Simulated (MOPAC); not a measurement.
**CH2N2 (methanediimine) at PM6-DH+**

Aim: the vertical ionisation energy of CH2N2 (methanediimine) at PM6-DH+, from 2 runs. 

The calculation is run with MOPAC 23.2.5.

1 further run of the same task is left out (set aside as unsound or not needed).

## 1. The molecule

CH2N2 has 5 atoms, charge 0, and is taken as a singlet. As SMILES, `N=C=N`. Geometry: optimised at PM6-DH+.

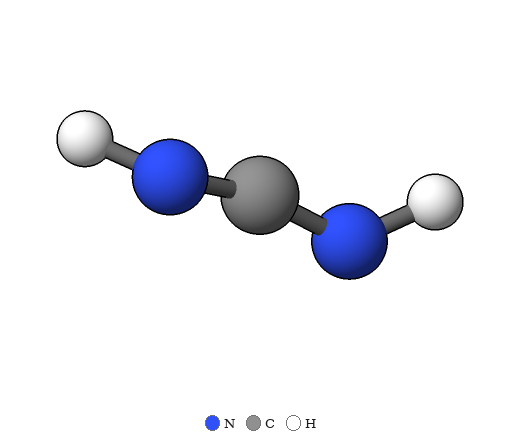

The structure, seen from a chosen angle (nitrogen blue, carbon grey, hydrogen white).

## 2. Vibrational wavenumbers at PM6-DH+

input.mop reads:

```
PM6-DH+ THERMO(200,600,200) FORCE AUX(PRECISION=6) T=10M THREADS=1
CH2N2 charge 0
N=C=N
N     -1.238628 1    -0.141527 1    -0.048286 1
C     -0.003319 1    -0.038063 1    -0.024468 1
N      1.216418 1    -0.219346 1    -0.153525 1
H     -1.906636 1     0.557680 1    -0.327670 1
H      1.927650 1    -0.124940 1     0.552560 1
```

Launch:

```
mopac input.mop
```

input.out, cut to the lines that bear on the results:

```text
MOPAC v23.2.5
PM6-DH+ CALCULATION RESULTS
[...]
           Empirical Formula: C H2 N2  =     5 atoms
      MOLECULAR POINT GROUP   :   C2
[...]
 DIPOLE           X         Y         Z       TOTAL
 POINT-CHG.     0.201    -1.534    -0.001     1.547
 HYBRID         0.121    -0.921    -0.000     0.928
 SUM            0.322    -2.454    -0.001     2.475
          GRADIENT NORM =   0.07529
[...]
          ZERO POINT ENERGY      18.172 KCAL/MOL
[...]
 FREQUENCY           459.00         C 2 -- N 3         +41.0% (100.2%)      0.0%
[...]
 FREQUENCY           479.02         N 1 -- C 2         +35.2% ( 85.6%)      0.2%
[...]
 FREQUENCY          1358.84         C 2 -- N 3         +25.8% ( 67.2%)     96.8%
[...]
 FREQUENCY          2193.17         N 1 -- C 2         +46.7% ( 84.6%)     98.0%
[...]
 FREQUENCY          2793.15         N 3 -- H 5         +49.3% ( 70.8%)     99.4%
[...]
 FREQUENCY          2799.24         N 1 -- H 4         +49.3% ( 70.6%)     99.1%
[...]
   TEMP. (K)   PARTITION FUNCTION   H.O.F.    ENTHALPY  HEAT CAPACITY ENTROPY
                                   KCAL/MOL   CAL/MOLE    CAL/K/MOL  CAL/K/MOL
 298.00  VIB.     0.1313D+01                   437.5886     4.4152     2.0103
         ROT.     0.2045D+04                   888.2803     2.9808    18.1295
         INT.     0.2686D+04                  1325.8689     7.3960    20.1398
         TRA.     0.2635D+27                  1480.4672     4.9680    37.1328
         TOT.                       41.671    2806.3361    12.3641    57.2726
 200.00  VIB.     0.1081D+01                   112.8500     2.1735     0.7186
         ROT.     0.1124D+04                   596.1613     2.9808    16.9409
[...]
           FORCE CONSTANT IN CARTESIAN COORDINATES (Millidynes/A)
    ATOM   CHEMICAL       X               Y               Z
   NUMBER   SYMBOL  FORCE CONSTANT  FORCE CONSTANT  FORCE CONSTANT
      1       N       14.263760        1.760187        2.100076
      2       C       23.556614        2.201135        1.640087
      3       N       14.340351        1.688556        2.095116
      4       H        2.235414        1.248748        1.507976
      5       H        2.824610        0.663581        1.503947
[...]
 * JOB ENDED NORMALLY *
[...]
```

It took 0.06 s on 1 thread of Arm Neoverse N1, shared host.

## 3. The doublet cation: a single-point energy at PM6-DH+

input.mop, as its differences from that of step 2:

```diff
@@ -1,4 +1,4 @@
-PM6-DH+ THERMO(200,600,200) FORCE AUX(PRECISION=6) T=10M THREADS=1
-CH2N2 charge 0
-N=C=N
+PM6-DH+ UHF 1SCF DISP CHARGE=1 DOUBLET AUX(PRECISION=9) THREADS=1
+
+
 N     -1.238628 1    -0.141527 1    -0.048286 1
```

Launch:

```
mopac input.mop
```

input.out, cut to the lines that bear on the results:

```text
MOPAC v23.2.5
PM6-DH+ CALCULATION RESULTS
[...]
           Empirical Formula: C H2 N2  =     5 atoms
      MOLECULAR POINT GROUP   :   C2
[...]
     SCF FIELD WAS ACHIEVED
[...]
                              SUM =        273.11610 KCAL/MOL = FINAL HEAT OF FORMATION
          TOTAL ENERGY            =       -497.48028 EV
          ELECTRONIC ENERGY       =      -1204.44099 EV
          CORE-CORE REPULSION     =        706.96070 EV
          COSMO AREA              =         75.69 SQUARE ANGSTROMS
          COSMO VOLUME            =         56.54 CUBIC ANGSTROMS
          IONIZATION POTENTIAL    =         17.346076 EV
          ALPHA SOMO LUMO (EV)    =        -18.485 -6.880
          BETA  SOMO LUMO (EV)    =        -17.346 -9.646
          NO. OF ALPHA ELECTRONS  =          8
          NO. OF BETA  ELECTRONS  =          7
          MOLECULAR WEIGHT        =         42.0402         POINT GROUP:  C2
[...]
                             CARTESIAN COORDINATES
   1    N       -1.238628000    -0.141527000    -0.048286000
   2    C       -0.003319000    -0.038063000    -0.024468000
   3    N        1.216418000    -0.219346000    -0.153525000
   4    H       -1.906636000     0.557680000    -0.327670000
   5    H        1.927650000    -0.124940000     0.552560000
           Empirical Formula: C H2 N2  =     5 atoms
      MOLECULAR POINT GROUP   :   C2
[...]
              NET ATOMIC CHARGES AND DIPOLE CONTRIBUTIONS
  ATOM NO.   TYPE          CHARGE      No. of ELECS.   s-Pop       p-Pop
    1          N           0.025939        4.9741     1.55585     3.41821
    2          C           0.270671        3.7293     1.09645     2.63288
    3          N           0.025862        4.9741     1.55606     3.41807
    4          H           0.338780        0.6612     0.66122
    5          H           0.338749        0.6613     0.66125
 DIPOLE           X         Y         Z       TOTAL
 POINT-CHG.     0.064     1.190     0.640     1.352
 HYBRID        -0.001    -0.017    -0.008     0.019
 SUM            0.063     1.173     0.631     1.333
[...]
                    (S**2)  =    0.853933
[...]
 * JOB ENDED NORMALLY *
[...]
```

Run time: 0.04 s. Hardware: 1 thread of Arm Neoverse N1, shared host.

## 4. Results

At PM6-DH+:

| quantity | value |
| --- | --- |
| run 2, PM6-DH+: heat of formation | 41.7 kcal/mol |
| run 2, PM6-DH+: lowest harmonic wavenumber | 459 cm⁻¹ |
| run 2, PM6-DH+: highest harmonic wavenumber | 2799 cm⁻¹ |
| run 2, PM6-DH+: zero-point energy | 76.0 kJ/mol |
| doublet cation: total energy | -18.28206 Eh |
| doublet cation: HOMO energy (over α and β) | -17.35 eV |
| doublet cation: LUMO energy (over α and β) | -9.65 eV |
| doublet cation: dispersion energy | -0.40 kJ/mol |
| doublet cation: heat of formation | 273.1 kcal/mol |
| doublet cation: ⟨S²⟩ | 0.854 |
| vertical ionisation energy (to the doublet cation) | 10.036 eV |

**Reading.** The vertical ionisation energy comes to 10.04 eV (231 kcal/mol). All 9 modes (run 2, PM6-DH+) are real, so the shape is a minimum at this level. ⟨S²⟩ (doublet cation) is 0.85 where a pure doublet has 0.75: the reference is spin-contaminated.
